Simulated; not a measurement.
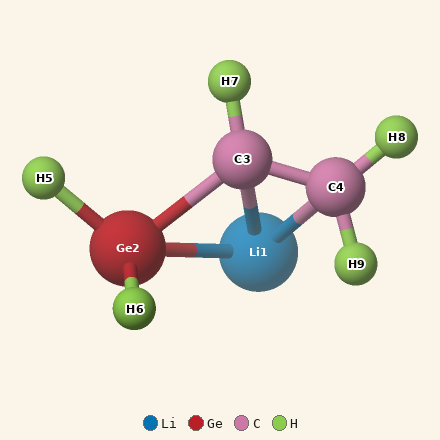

The system is C₂H₅GeLi (SMILES [Li][GeH2][CH]=C) with the probe Li+; the picture shows it without the atoms that are moved over the map. The probe is moved over the molecule's main plane. First axis: x of the probe's Li atom. Second axis: y of the probe's Li atom. Nothing is relaxed (molecule and probe rigid). The scan uses a 13 × 11 grid. At 35 points there is no value (left out of the scan, as a rule where atoms come close). Energies are in eV, from the lowest grid point. Energies and slopes of some neighbouring points disagree (a jump in structure or state, or too coarse a mesh). Level of theory: RKS B3LYP-D4/def2-SVP.

Range: x of the probe's Li atom from −5.46 to 5.46 Å; y of the probe's Li atom from −4.55 to 4.55 Å.

> What landscape does the calculation give?

The lowest grid point is at x of the probe's Li atom = −0.91 Å, y of the probe's Li atom = 2.73 Å [nearest 1 H at 2.10 Å]. The highest grid point, x of the probe's Li atom = 0.91 Å, y of the probe's Li atom = −3.64 Å [nearest 1 Li at 2.44 Å], lies 3.00 eV above the lowest.

```csv
"y of the probe's Li atom ↓, x of the probe's Li atom →",−5.46,−4.55,−3.64,−2.73,−1.82,−0.91,0.00,0.91,1.82,2.73,3.64,4.55,5.46
4.55,1.41,1.25,1.06,0.89,0.83,0.90,1.05,1.23,1.40,1.54,1.65,1.72,1.77
3.64,1.28,0.99,0.62,0.30,0.19,0.27,0.48,0.76,1.05,1.31,1.54,1.69,1.77
2.73,1.15,0.71,0.27,0.12,0.15,0.00,0.16,0.42,0.73,0.98,1.36,1.63,1.77
1.82,1.05,0.51,0.28,–,–,–,–,–,1.58,1.12,1.31,1.56,1.78
0.91,0.99,0.49,0.61,–,–,–,–,–,–,–,1.80,1.54,1.79
0.00,0.98,0.48,0.59,–,–,–,–,–,–,–,–,1.60,1.82
−0.91,1.04,0.50,0.21,–,–,–,–,–,–,–,1.60,1.70,1.87
−1.82,1.19,0.75,0.35,0.50,–,–,–,–,–,1.82,1.70,1.86,1.94
−2.73,1.38,1.11,0.79,0.86,1.66,–,–,–,2.81,2.18,1.97,2.00,2.00
−3.64,1.57,1.43,1.28,1.25,1.65,2.33,2.96,3.00,2.66,2.24,2.13,2.08,2.03
−4.55,1.70,1.66,1.62,1.63,1.75,2.06,2.33,2.44,2.40,2.28,2.17,2.09,2.03
```

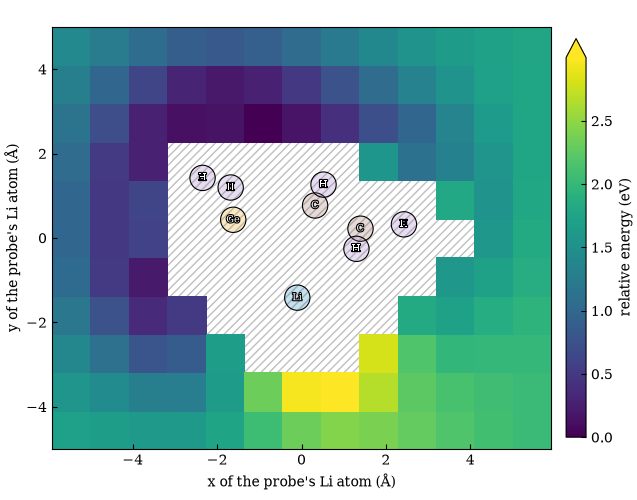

In the figure: one coloured cell a grid point, labelled circles for the molecule's atoms, projected on the plane, one colour for all values above the top of the scale, hatched blanks where no value was computed.

Each point was launched as `dft run input.yaml --threads 1 --pin off --max-ram 2560MiB --backend cpu --events-out ev --progress --plain --runs-dir out`. Time for the 108 points that were run: 24 min on 1 thread of Arm Neoverse N1, on a shared host.
